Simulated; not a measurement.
# I on the As site in BAs: how the atoms around it move

I on the As site in BAs, a crystal with space group F4̄3m: neutral, in a supercell of 54 atoms whose total spin moment was set to 2 μB. The atoms were relaxed with r²SCAN.

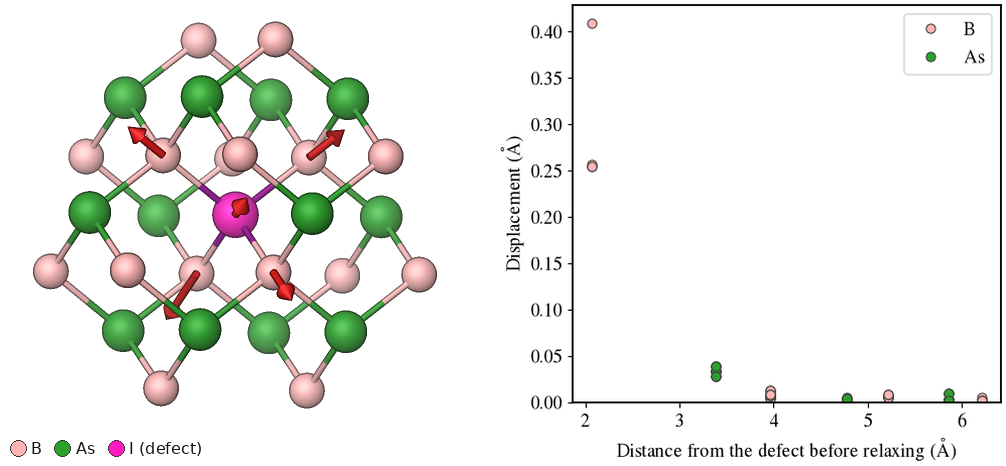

Left: the surroundings of the defect before relaxing, with arrows 4 times as long as the displacements. Right: how far each other atom moves.

The nearest neighbours of the I atom are four B. Their distance from it grows from 2.07 to 2.37 Å on average. They don't all do so alike: afterwards they lie between 2.28 and 2.63 Å away. I itself leaves the site's centre by 0.15 Å. The largest displacement of another atom is 0.41 Å; beyond 5.1 Å, half the shortest distance between a defect and its periodic image, no atom moves by more than 0.01 Å.

Measured cost: 24 min on 4 threads of Arm Neoverse V1, shared host (relaxation of atoms, r2SCAN, spin-polarised, B27As26I, 54 atoms, k-mesh 2×2×2, cutoff 500 eV).
